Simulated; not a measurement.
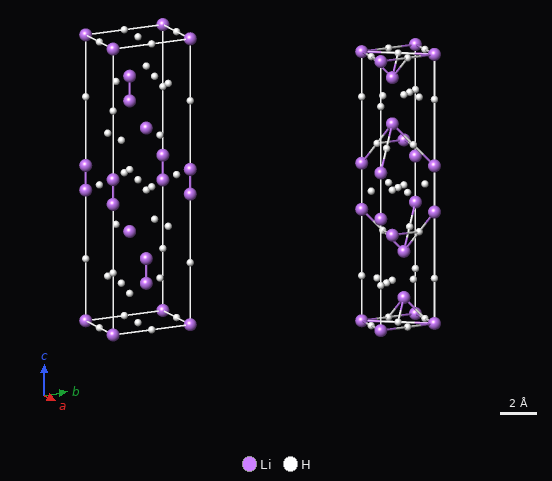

Two geometries of solid Li3H8 (a generated structure, set up in R-3m) (coarse preliminary run), drawn at one scale. One is the start of a relaxation, the other its converged end. Style: ball-and-stick. Shown: the conventional cell (3 times the calculation's cell), slightly off an axis. Lengths and directions refer to the drawn axes.

Theory: DFT PBE, scalar-relativistic, plane waves, PAW. Set-up: plane-wave cutoff 420 eV; k-point mesh 6 × 6 × 6; occupations gaussian; smearing width 0.1 eV; no spin polarisation; cell and atoms relaxed; force threshold 0.04 eV/Å; at most 70 steps.

**Which of the two is the end point?**

The right one is the relaxed one. The largest moves relative to the cell, 0.75 Å, are those of H atoms. By element the largest moves are H 0.75 Å, Li 0.64 Å. The drawn cell changes as follows: a = b 6.052 → 4.212 Å (−30.4 %), c 16.108 → 15.162 Å (−5.9 %); the volume changes by −54.4 %. Among the contacts that change: Li–Li 1.394 → 2.602 Å, H–Li 3.026 → 2.106 Å, H–Li 2.646 → 1.727 Å. New near contacts form: H–Li (2.65 → 1.73 Å). Near contacts open: Li–Li (1.39 → 2.60 Å). The space group stays R-3m (No. 166). Over 7 accepted moves (8 points after the start) the energy falls by 10.928 eV per cell of the calculation. Largest force component: 6.9 eV/Å at the start, 0.033 eV/Å at the end. The pressure goes from −7.53 to −0.18 GPa. At 1 point the geometry stayed and the basis and grid were re-selected for the new cell (energy shift of 14.9 meV per cell of the calculation at most each time).

Cost: the PBE cell relaxation behind this (11 atoms in its input) took 48 s on one thread of Intel Xeon at 2.7 GHz, with a peak memory of 0.45 GiB. Command: `dft run input.yaml --threads 1 --pin off --max-ram 2560MiB --backend cpu --events-out ev --progress --plain --runs-dir out`. The host was shared, so the time is rough. The program was a development build.
